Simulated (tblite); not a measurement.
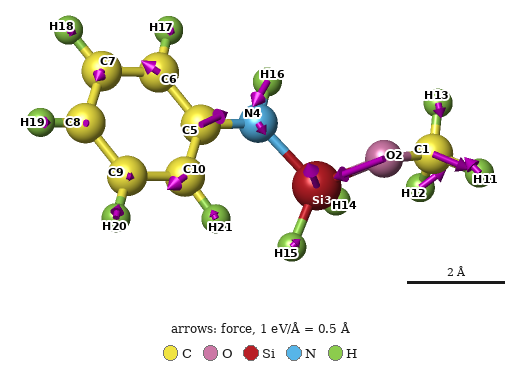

Starting geometry of C7H11NOSi with the computed forces as purple arrows. The picture is a ball-and-stick view, seen at a tilt.

All numbers below come from GFN2-xTB geometry optimisation, gas phase (tblite 0.8.0). 

Q: Is this structure relaxed? If not, where do the atoms go?

A: It isn't relaxed: the largest force vector, on O2, is 2.74 eV/Å. The final displacements have little in common with the starting forces (cosine between the two patterns 0.28). The largest move after the best rigid fit is that of H15, 1.83 Å. Largest moves by element: H 1.83 Å, O 1.25 Å, C 0.58 Å, N 0.51 Å, Si 0.46 Å. Some distances before and after: O2–Si3 1.735 → 1.623 Å, Si3–N4 1.768 → 1.717 Å, N4–C5 1.420 → 1.374 Å, N4–H16 1.048 → 1.010 Å. Bond angles that change, for instance: C1–O2–Si3 105.2° → 126.1°, O2–Si3–N4 107.7° → 98.6°, H14–Si3–H15 105.3° → 110.1°. Among other motions, torsion angles change about C1–O2 by about 85°, Si3–N4 by about 75°, O2–Si3 by about 65°. The energy falls by 27.8 kcal/mol in 158 geometry steps.

Run time: the GFN2-xTB geometry optimisation behind this (21 atoms in its input) took 2.5 s (wall time) on one thread of Arm Neoverse N1, with a peak memory of 0.18 GiB. The host was shared with other jobs, which can slow a run.
